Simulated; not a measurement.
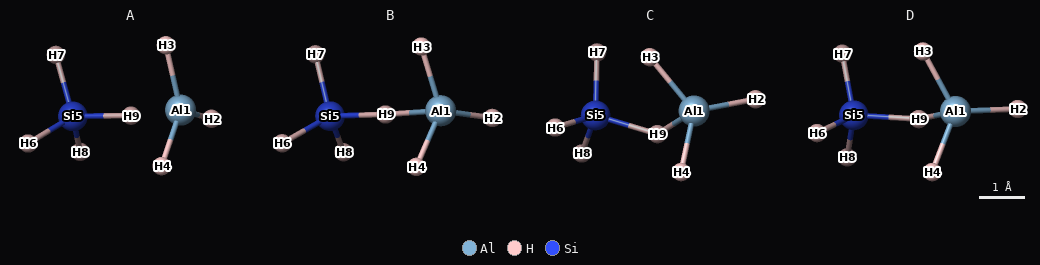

4 geometries from one relaxation of AlSiH7, in shuffled order. A ball-and-stick model, seen from a free direction.

The run was meant to prepare an end point of a later path (reaction) calculation, from a guessed geometry; whether the relaxed structure still is that end point isn't judged here.

These are results of RKS PBE0-D4/6-31G* in the program, not measurements. Set-up: no spin polarisation; force threshold 0.03 eV/Å; at most 50 steps.

Put them in the order of the run, from the start to the converged end.

Answer. A, B, D, C. They are steps 0, 3, 8, 17, at +6.84 kcal/mol, +1.99 kcal/mol, +0.44 kcal/mol relative to the last. The atom that moves furthest after the best rigid fit is H3 (1.01 Å). By element the largest moves are H 1.01 Å, Al 0.29 Å, Si 0.16 Å. Some distances before and after: Al1–Si5 3.512 → 3.087 Å, Al1–H9 2.159 → 1.994 Å, Si5–H9 1.484 → 1.517 Å, Al1–H2 1.568 → 1.595 Å. Bond angles that change, for instance: H8–Si5–H9 106.7° → 103.6°, H6–Si5–H7 110.2° → 112.9°. After 17 geometry steps the energy has fallen by 6.84 kcal/mol. Largest force component: 0.69 eV/Å at the start, 0.026 eV/Å at the end. The forces were under the threshold at step 9 (counted from 0), but the run went on from there. Cost: 34 s on 1 thread of Arm Neoverse V1 (shared host), peak memory 0.11 GiB.
